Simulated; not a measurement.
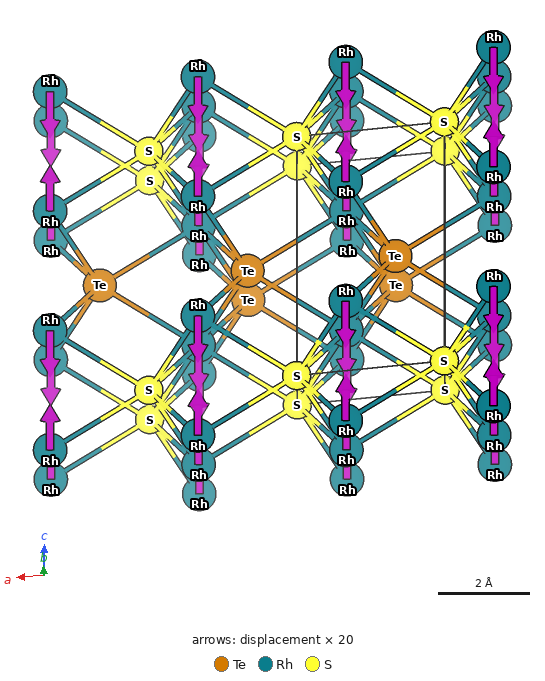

This is a relaxation of crystalline TeRh$_{2}$S (a generated structure, set up in P-6m2) (coarse preliminary run). The starting structure is drawn; purple arrows show the displacements (the part carried along by the change of the cell is left out), magnified 20 times.

A ball-and-stick model of the cell of the calculation, repeated 2 × 1 × 1 with one cell outlined, seen from a free direction.

The calculation used DFT PBEsol, scalar-relativistic, plane waves, PAW. Settings: plane-wave cutoff 420 eV; k-point mesh 6 × 6 × 4; occupations gaussian; smearing width 0.1 eV; no spin polarisation; cell and atoms relaxed; force threshold 0.05 eV/Å; at most 80 steps.

> Atoms of which element are displaced furthest, and by how much?

Rhodium: up to 0.053 Å, against 0.000 Å for tellurium.

> What happened in the run?

The largest moves relative to the cell, 0.053 Å, are those of Rh atoms. Te and S stay in place. The drawn cell changes as follows: a = b 3.790 → 3.750 Å (−1.0 %), c 5.376 → 5.621 Å (+4.6 %); the volume changes by +2.4 %. Among the contacts that change: Rh–Rh 2.688 → 2.917 Å, Rh–Te 2.568 → 2.611 Å, Rh–Rh 2.688 → 2.704 Å, Rh–S 2.568 → 2.553 Å. Among the angles between lasting bonds that change: Rh–Te–Rh 63.1° → 67.9°, Rh–Te–Rh 95.1° → 91.8°, Te–Rh–Te 95.1° → 91.8°. The space group stays P-6m2 (No. 187). After 2 accepted moves (3 points after the start) the energy has fallen by 0.129 eV per cell of the calculation. Largest force component: 1 eV/Å at the start, 0.033 eV/Å at the end. The pressure goes from 5.54 to −0.34 GPa. At 1 point the geometry stayed and the basis and grid were re-selected for the new cell (energy shift of 0.7 meV per cell of the calculation at most each time). Cost: 11 s on 1 thread of Intel(R) Xeon(R) 6975P-C (Granite Rapids) (shared host), peak memory 0.4 GiB.
